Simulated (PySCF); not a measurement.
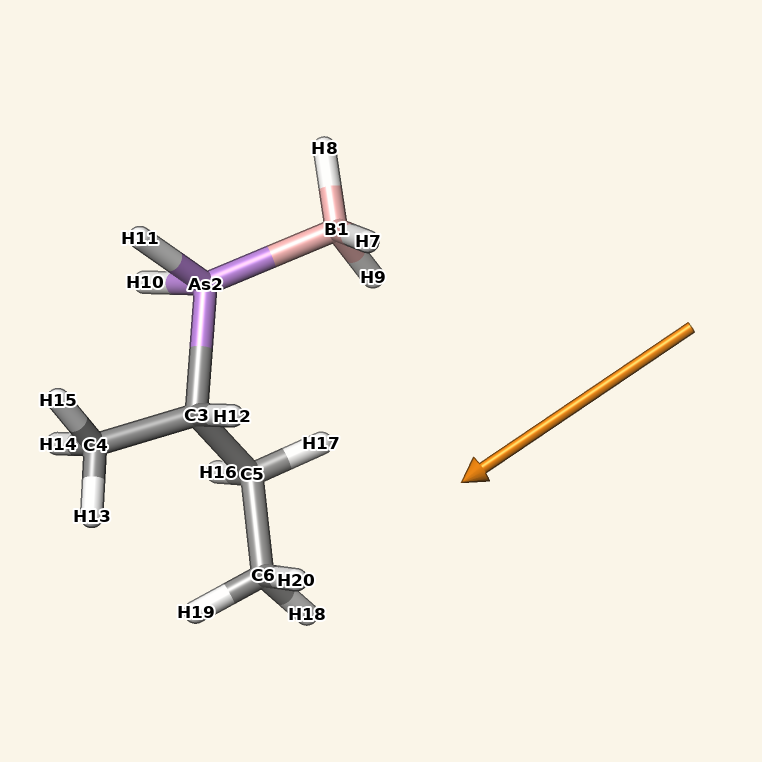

The arrow beside the molecule shows the direction of the dipole moment, from the negative to the positive end (its length means nothing). Computed geometry: PBE0-D3(BJ)/def2-SVP optimisation. No frequency run is at hand to confirm it as a minimum. Method: PBE0/pcSseg-1 in water (IEF-PCM) (PySCF 2.14.0).

### Estimate the dipole moment.

6.45 D; it points from the side of H8 to the side of H13 (the outermost atoms at the two ends).

Run time: the PBE0/pcSseg-1 NMR shielding run behind this (20 atoms in its input) took 47 s (wall time) on one thread (processor not recorded).
